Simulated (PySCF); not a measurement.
## Electronic structure of C5H6F2OSi in real space

```xyz
15

F    -3.0127   -0.9447   -0.2946
C    -2.3837    0.1389    0.2483
C    -0.8811    0.0416    0.1098
C    -0.2481   -0.9505   -0.5187
Si    1.6097   -1.0012   -0.6292
F     2.0978   -0.9627   -2.1738
C     1.9869    0.6124    0.2244
C     1.0071    1.3602    0.7304
O    -0.3246    1.1212    0.7249
H    -2.6660    0.1850    1.3068
H    -2.7617    1.0294   -0.2680
H    -0.8665   -1.7207   -0.9520
H     2.2615   -2.1905   -0.1006
H     2.9920    0.9871    0.3338
H     1.1852    2.3026    1.2365
```

Geometry: GFN2-xTB.

The calculation used CAM-B3LYP/def2-SVPD, SCF density, gas phase (PySCF 2.14.0).

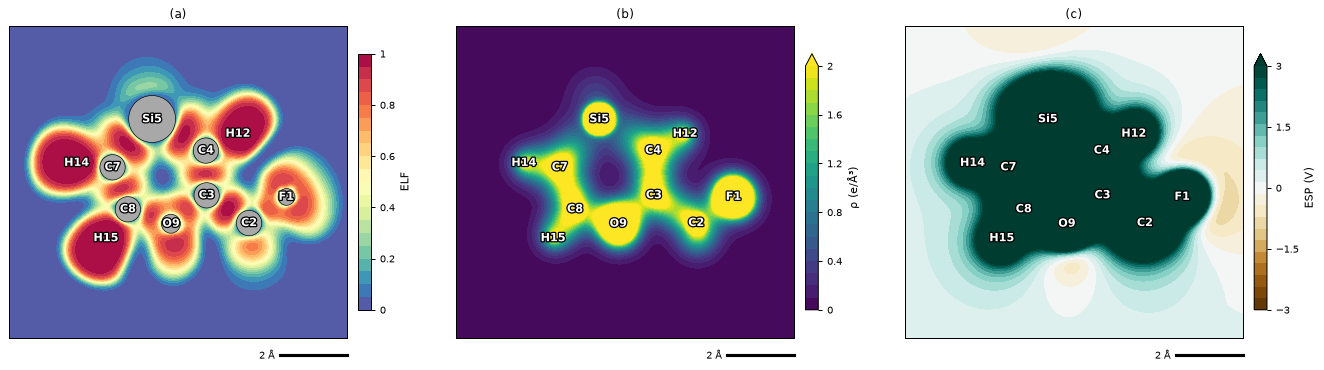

Figure 1. (a) electron localisation function; (b) total electron density; (c) electrostatic potential on the plane of atoms C3, O9 and C8. Grey discs cover the atomic cores in the ELF map.

### What does the map show?

The plane passes through F, C, Si, O and H nuclei.
C–C (1.33 Å): ρ is about 2.3 e/Å³ halfway; the ELF peaks at about 0.95 between the atoms; a multiple bond.
C–O (1.35 Å): ρ at the midpoint is about 2.3 e/Å³, with its minimum of 1.9 e/Å³ about 0.5 Å from C; the ELF peaks at about 0.90 between the atoms, as expected for a polar covalent bond.
C–F (1.37 Å): ρ is about 2.2 e/Å³ halfway, with its minimum of 1.6 e/Å³ about 0.5 Å from C; the ELF peaks at about 0.85 between the atoms; a polar covalent bond.
C–Si (1.86 Å): ρ is about 0.99 e/Å³ halfway; the ELF peaks at about 0.95 between the atoms; localised, covalent bonding.
C–H (1.08 Å): ρ at the midpoint is about 2 e/Å³; the ELF climbs to about 1 towards the hydrogen, as it does in any bond to H (a covalent bond by its length).
The ELF also peaks beside O9 and F1, away from the bonds: lone-pair regions.
In this plane, outside the dense part of the molecule, the potential is most negative (−0.9 V) near F1.

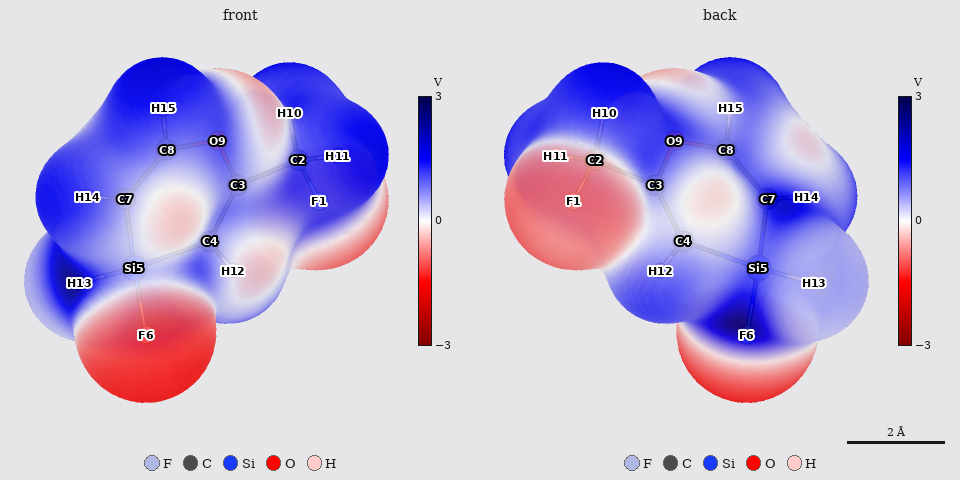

Figure 2. The electrostatic potential painted on the density surface at 0.004 e/bohr³, seen from the front and from behind; red is negative and blue positive.

### Which sites attract a positive test charge, and which a negative one?

A positive charge is drawn to the negative regions and a negative charge to the positive ones. The most negative region (about −1.3 V, or −30 kcal/mol for a unit charge) lies over F6, the most positive (about +2.4 V, or +55 kcal/mol for a unit charge) over Si5.

Cost: the TDDFT CAM-B3LYP/def2-SVPD run behind this (15 atoms in its input) needed 40 s of wall time on one thread of AMD EPYC 9R45, with a peak memory of 1.1 GiB. The host was shared with other jobs.
